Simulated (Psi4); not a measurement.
## Run report: C$_{2}$H$_{2}$S, energy and gradient calculation

- system: C$_{2}$H$_{2}$S, SMILES C=C=S
- method: B3LYP/6-31G*, RKS (Psi4 1.11)

The geometry comes from this level: PBE0-D4/def2-TZVP.

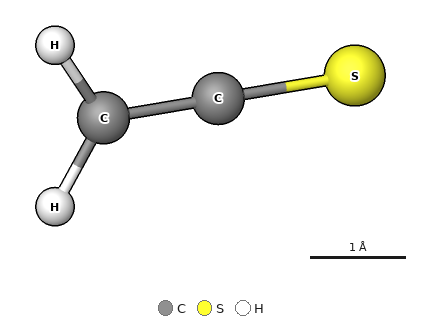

The structure as given in the input (ball-and-stick view, seen at an oblique angle). Bond lengths as drawn: C–C 1.30 Å, C–H 1.08 Å and C–S 1.55 Å.

Input file (input.in):
```
memory 2200 mb

molecule m {
  0 1
  C      0.548210    -0.249340     0.104130
  C     -0.620590     0.282310    -0.117960
  S     -2.011740     0.915010    -0.382210
  H      1.399960     0.016540    -0.510810
  H      0.684170    -0.964520     0.906870
  symmetry c1
}

set {
  basis 6-31G*
  reference rks
  puream false
  e_convergence 1e-09
  d_convergence 1e-08
  scf_type pk
  dft_radial_points 99
  dft_spherical_points 590
}

gradient("b3lyp")
print_variables()
```

Machine: 1 thread of AMD EPYC (Zen 3), 32 GiB of memory available, shared host.

Command:
```bash
psi4 -i input.in -o input.out -n 1
```

The program's output:
```
Psi4 1.11 release

gradient() will perform analytic gradient computation.

   => Loading Basis Set <=

    Name: 6-31G*
    Role: ORBITAL
    Keyword: BASIS

         ---------------------------------------------------------
                                   SCF
                              RKS Reference
                        1 Threads,   2098 MiB Core
         ---------------------------------------------------------

  ==> Geometry <==

    Molecular point group: c1
    Full point group: C1

    Geometry (in Angstrom), charge = 0, multiplicity = 1:

       Center              X                  Y                   Z               Mass
    ------------   -----------------  -----------------  -----------------  -----------------
         C            1.636157840200    -0.744186258108     0.310843522884    12.000000000000
         C            0.467357840200    -0.212536258108     0.088753522884    12.000000000000
         S           -0.923792159800     0.420163741892    -0.175496477116    31.972071174400
         H            2.487907840200    -0.478306258108    -0.304096477116     1.007825032230
         H            1.772117840200    -1.459366258108     1.113583522884     1.007825032230

  Running in c1 symmetry.

  Rotational constants: A =      9.60024  B =      0.19055  C =      0.18684 [cm^-1]
  Rotational constants: A = 287807.96391  B =   5712.57345  C =   5601.39385 [MHz]
  Nuclear repulsion =   79.173432669101587

  Charge       = 0
  Multiplicity = 1
  Electrons    = 30
  Nalpha       = 15
  Nbeta        = 15

  ==> Algorithm <==

  SCF Algorithm Type is PK.
  DIIS enabled.
  MOM disabled.
  Fractional occupation disabled.
  Guess Type is SAD.
  Energy threshold   = 1.00e-09
  Density threshold  = 1.00e-08
  Integral threshold = 1.00e-12

  ==> Primary Basis <==

  Basis Set: 6-31G*
    Blend: 6-31G*
    Number of shells: 24
    Number of basis functions: 53
    Number of Cartesian functions: 53
    Spherical Harmonics?: false
    Max angular momentum: 2

  ==> DFT Potential <==

   => LibXC <=

    Version 7.1.2

   => Composite Functional: B3LYP <=

    B3LYP Hyb-GGA Exchange-Correlation Functional

    Deriv               =              1
    GGA                 =           TRUE
    Meta                =          FALSE

    Exchange Hybrid     =           TRUE
    MP2 Hybrid          =          FALSE

   => Exchange Functionals <=

    0.0800   Slater exchange
    0.7200         Becke 88

   => Exact (HF) Exchange <=

    0.2000               HF

   => Correlation Functionals <=

    0.1900   Vosko, Wilk & Nusair (VWN5_RPA)
    0.8100   Lee, Yang & Parr

   => LibXC Density Thresholds  <==

    XC_HYB_GGA_XC_B3LYP:  1.00E-15

   => Molecular Quadrature <=

    Radial Scheme          =       TREUTLER
    Pruning Scheme         =           NONE
    Nuclear Scheme         =       TREUTLER

    Blocking Scheme        =         OCTREE
    BS radius alpha        =              1
    Pruning alpha          =              1
    Radial Points          =             99
    Spherical Points       =            590
    Total Points           =         275584
    Total Blocks           =           2071
    Max Points             =            256
    Max Functions          =             53
    Weights Tolerance      =       1.00E-15

  ==> Integral Setup <==

  Using in-core PK algorithm.
   Calculation information:
      Number of atoms:                   5
      Number of AO shells:              24
      Number of primitives:             65
      Number of atomic orbitals:        53
      Number of basis functions:        53

      Integral cutoff                 1.00e-12
      Number of threads:                 1

  Performing in-core PK
  Using 2049192 doubles for integral storage.
  We computed 43123 shell quartets total.
  Whereas there are 45150 unique shell quartets.

  ==> DiskJK: Disk-Based J/K Matrices <==

    J tasked:                  Yes
    K tasked:                  Yes
    wK tasked:                  No
    Memory [MiB]:             1197
    Schwarz Cutoff:          1E-12

  Cached 100.0% of DFT collocation blocks in 0.367 [GiB].

  Minimum eigenvalue in the overlap matrix is 3.4532889694E-03.
  Reciprocal condition number of the overlap matrix is 5.6179955144E-04.
    Using symmetric orthogonalization.

  ==> Pre-Iterations <==

  SCF Guess: Superposition of Atomic Densities via on-the-fly atomic UHF (no occupation information).

   -------------------------
    Irrep   Nso     Nmo
   -------------------------
     A         53      53
   -------------------------
    Total      53      53
   -------------------------

  ==> Iterations <==

                        Total Energy        Delta E     RMS |[F,P]|

   @RKS iter SAD:  -475.21419739569967   -4.75214e+02   0.00000e+00
   @RKS iter   1:  -475.33332340974675   -1.19126e-01   1.19288e-02 ADIIS/DIIS
   @RKS iter   2:  -475.05793832844694    2.75385e-01   1.64654e-02 ADIIS/DIIS
   @RKS iter   3:  -475.53683271234883   -4.78894e-01   2.89302e-03 ADIIS/DIIS
   @RKS iter   4:  -475.55061773351702   -1.37850e-02   1.23818e-03 ADIIS/DIIS
   @RKS iter   5:  -475.55302275598712   -2.40502e-03   4.83359e-04 ADIIS/DIIS
   @RKS iter   6:  -475.55336736768618   -3.44612e-04   5.82654e-05 DIIS
   @RKS iter   7:  -475.55337293901573   -5.57133e-06   7.54192e-06 DIIS
   @RKS iter   8:  -475.55337302281862   -8.38029e-08   2.24441e-06 DIIS
   @RKS iter   9:  -475.55337303371800   -1.08994e-08   2.25216e-07 DIIS
   @RKS iter  10:  -475.55337303380691   -8.89031e-11   5.20974e-08 DIIS
   @RKS iter  11:  -475.55337303380952   -2.61480e-12   5.33565e-09 DIIS
  Energy and wave function converged.

  ==> Post-Iterations <==

   Electrons on quadrature grid:
      Ntotal   =   29.9999999368 ; deviation = -6.321e-08

    Orbital Energies [Eh]
    ---------------------

    Doubly Occupied:

       1A    -88.895468     2A    -10.272053     3A    -10.199723
       4A     -7.959274     5A     -5.922718     6A     -5.920859
       7A     -5.914928     8A     -0.833772     9A     -0.737977
      10A     -0.523633    11A     -0.464833    12A     -0.433288
      13A     -0.360143    14A     -0.321398    15A     -0.227025

    Virtual:

      16A     -0.077551    17A      0.016882    18A      0.099684
      19A      0.115828    20A      0.184474    21A      0.221288
      22A      0.335363    23A      0.348894    24A      0.360343
      25A      0.375138    26A      0.544551    27A      0.592816
      28A      0.640340    29A      0.642597    30A      0.661993
      31A      0.731640    32A      0.762323    33A      0.762837
      34A      0.824473    35A      0.850082    36A      0.920920
      37A      1.025086    38A      1.047085    39A      1.119439
      40A      1.244308    41A      1.515098    42A      1.558421
      43A      1.628144    44A      1.826760    45A      1.827058
      46A      2.165131    47A      2.233630    48A      2.442508
      49A      2.576651    50A      2.985456    51A      3.913389
      52A      4.131617    53A      4.382342

    Final Occupation by Irrep:
              A
    DOCC [    15 ]
    NA   [    15 ]
    NB   [    15 ]

  @RKS Final Energy:  -475.55337303380952

   => Energetics <=

    Nuclear Repulsion Energy =             79.1734326691015866
    One-Electron Energy =                -810.0504621590490615
    Two-Electron Energy =                 285.3470092830554563
    DFT Exchange-Correlation Energy =     -30.0233528269174492
    Empirical Dispersion Energy =           0.0000000000000000
    VV10 Nonlocal Energy =                  0.0000000000000000
    Total Energy =                       -475.5533730338095211

Computation Completed

Properties will be evaluated at   0.000000,   0.000000,   0.000000 [a0]

Properties computed using the SCF density matrix

 Multipole Moments:

 ------------------------------------------------------------------------------------
     Multipole            Electronic (a.u.)      Nuclear  (a.u.)        Total (a.u.)
 ------------------------------------------------------------------------------------

 L = 1.  Multiply by 2.5417464519 to convert [e a0] to [Debye]
 Dipole X            :         -3.5085586            3.9692662            0.4607076
 Dipole Y            :          1.5958799           -1.8054212           -0.2095413
 Dipole Z            :         -0.6666838            0.7542382            0.0875545
 Magnitude           :                                                    0.5136388

 ------------------------------------------------------------------------------------

	total time  =         10 seconds =       0.17 minutes

         ------------------------------------------------------------
                                   SCF GRAD
         ------------------------------------------------------------

  ==> Geometry <==

    Molecular point group: c1
    Full point group: C1

    Geometry (in Angstrom), charge = 0, multiplicity = 1:

       Center              X                  Y                   Z               Mass
    ------------   -----------------  -----------------  -----------------  -----------------
         C            1.636157840200    -0.744186258108     0.310843522884    12.000000000000
         C            0.467357840200    -0.212536258108     0.088753522884    12.000000000000
         S           -0.923792159800     0.420163741892    -0.175496477116    31.972071174400
         H            2.487907840200    -0.478306258108    -0.304096477116     1.007825032230
         H            1.772117840200    -1.459366258108     1.113583522884     1.007825032230

  Nuclear repulsion =   79.173432669101587

  ==> Basis Set <==

  Basis Set: 6-31G*
    Blend: 6-31G*
    Number of shells: 24
    Number of basis functions: 53
    Number of Cartesian functions: 53
    Spherical Harmonics?: false
    Max angular momentum: 2

  ==> DirectJKGrad: Integral-Direct SCF Gradients <==

    Gradient:                    1
    J tasked:                  Yes
    K tasked:                  Yes
    wK tasked:                  No
    Integrals threads:           1
    Schwarz Cutoff:          1E-12

  ==> DFT Potential <==

   => LibXC <=

    Version 7.1.2

   => Composite Functional: B3LYP <=

    B3LYP Hyb-GGA Exchange-Correlation Functional

    Deriv               =              1
    GGA                 =           TRUE
    Meta                =          FALSE

    Exchange Hybrid     =           TRUE
    MP2 Hybrid          =          FALSE

   => Exchange Functionals <=

    0.0800   Slater exchange
    0.7200         Becke 88

   => Exact (HF) Exchange <=

    0.2000               HF

   => Correlation Functionals <=

    0.1900   Vosko, Wilk & Nusair (VWN5_RPA)
    0.8100   Lee, Yang & Parr

   => LibXC Density Thresholds  <==

    XC_HYB_GGA_XC_B3LYP:  1.00E-15

   => Molecular Quadrature <=

    Radial Scheme          =       TREUTLER
    Pruning Scheme         =           NONE
    Nuclear Scheme         =       TREUTLER

    Blocking Scheme        =         OCTREE
    BS radius alpha        =              1
    Pruning alpha          =              1
    Radial Points          =             99
    Spherical Points       =            590
    Total Points           =         275584
    Total Blocks           =           2071
    Max Points             =            256
    Max Functions          =             53
    Weights Tolerance      =       1.00E-15

  -Total Gradient:
     Atom            X                  Y                   Z
    ------   -----------------  -----------------  -----------------
       1       -0.006069472659     0.002767091735    -0.001164162990
       2       -0.006968678074     0.003170023673    -0.001323476107
       3        0.016289656242    -0.007410363282     0.003096332196
       4       -0.002116141191     0.000064720542     0.000666643386
       5       -0.001135902736     0.001408772078    -0.001275438915

	total time  =          2 seconds =       0.03 minutes

  Variable Map:
  ----------------------------------------------------------------------------
  "CURRENT ENERGY"              =>    -475.553373033810
  "CURRENT REFERENCE ENERGY"    =>    -475.553373033810
  "DD SOLVATION ENERGY"         =>       0.000000000000
  "DFT FUNCTIONAL TOTAL ENERGY" =>    -475.553373033810
  "DFT TOTAL ENERGY"            =>    -475.553373033810
  "DFT VV10 ENERGY"             =>       0.000000000000
  "DFT XC ENERGY"               =>     -30.023352826917
  "GRID ELECTRONS ALPHA"        =>      14.999999968396
  "GRID ELECTRONS BETA"         =>      14.999999968396
  "GRID ELECTRONS TOTAL"        =>      29.999999936792
  "NUCLEAR REPULSION ENERGY"    =>      79.173432669102
  "ONE-ELECTRON ENERGY"         =>    -810.050462159049
  "PCM POLARIZATION ENERGY"     =>       0.000000000000
  "PE ENERGY"                   =>       0.000000000000
  "SCF ITERATION ENERGY"        =>    -475.553373033810
  "SCF ITERATIONS"              =>      11.000000000000
  "SCF TOTAL ENERGY"            =>    -475.553373033810
  "TWO-ELECTRON ENERGY"         =>     285.347009283055
  "XC GRID RADIAL POINTS"       =>      99.000000000000
  "XC GRID SPHERICAL POINTS"    =>     590.000000000000
  "XC GRID TOTAL POINTS"        =>  275584.000000000000

  Array Variable Map:
  ----------------------------------------------------------------------------
  "CURRENT DIPOLE"              =>       0.460707630716 ... 0.087554482052 1 by 3
  "CURRENT GRADIENT"            =>      -0.006069472659 ... -0.001275438915 5 by 3
  "DFT TOTAL GRADIENT"          =>      -0.006069472659 ... -0.001275438915 5 by 3
  "SCF DIPOLE"                  =>       0.460707630716 ... 0.087554482052 1 by 3
  "SCF TOTAL ENERGIES"          =>    -475.214197395700 ... -475.553373033810 1 by 12
  "SCF TOTAL GRADIENT"          =>      -0.006069472659 ... -0.001275438915 5 by 3

    Psi4 run time: 0:00:12.64
```

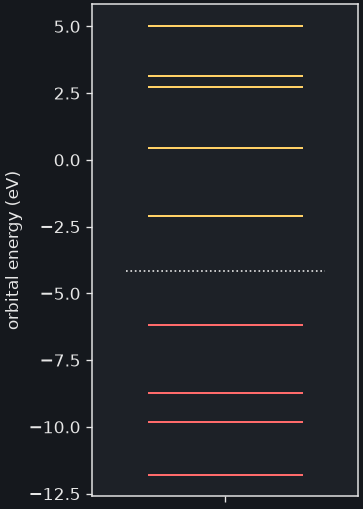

Orbital energies near the frontier; the dotted line parts filled from empty levels, and levels within 0.02 eV of each other stand side by side. Highest filled −6.18 eV, lowest empty −2.11 eV, 4.07 eV apart.

Results in brief:

| quantity | value |
| --- | --- |
| outcome | converged |
| total energy | −475.553373 hartree |
| basis functions | 53 |
| largest force | 0.934 eV/Å |
| HOMO | −6.18 eV |
| LUMO | −2.11 eV |
| dipole moment | 1.31 D |
| wall time | 15 s |
| peak memory | 0.6 GiB |
